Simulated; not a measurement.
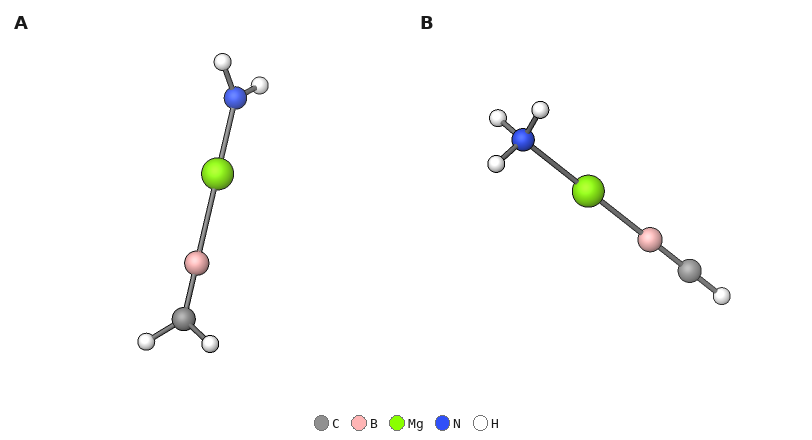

2 stationary structures of one formula. Geometries: PBE0-D4/def2-TZVP. Electronic energies: RHF-CCSD(T) (frozen core)/def2-TZVPP, without zero-point energy. No frequency run is at hand to confirm each as a minimum. Each is one conformer, not always the lowest.

Which structure is the most stable?

Answer. A is lowest; B lies 185.4 kJ/mol above it.

Give E(B) − E(A) in kJ/mol at these levels too: PBE0-D4/def2-TZVP; PBE-D4/def2-TZVPP; RHF-CCSD(T) (frozen core)/def2-TZVPP; ωB97M-V/def2-TZVPP; PBE0-D4/def2-TZVPP; r2SCAN-D4/def2-TZVPP; B3LYP-D4/def2-TZVPP.

```
                               level  E(B) − E(A) (kJ/mol)
                   PBE0-D4/def2-TZVP                +194.3
                   PBE-D4/def2-TZVPP                +173.4
RHF-CCSD(T) (frozen core)/def2-TZVPP                +185.4
                  ωB97M-V/def2-TZVPP                +205.3
                  PBE0-D4/def2-TZVPP                +194.1
                r2SCAN-D4/def2-TZVPP                +189.9
                 B3LYP-D4/def2-TZVPP                +197.8
```

Time and hardware: 14 timed runs behind this (inputs of 8 atoms) took 1.5 to 49 s of wall time each (median 3.2 s), on 2 threads of AMD EPYC 7B13. Among them: PBE-D4/def2-TZVPP (2 runs), 1.5 to 2 s each; CCSD(T)/def2-TZVPP (2 runs), 44 to 49 s each. Each time covers all that its run computed. The hosts were shared, and the program was a development build.
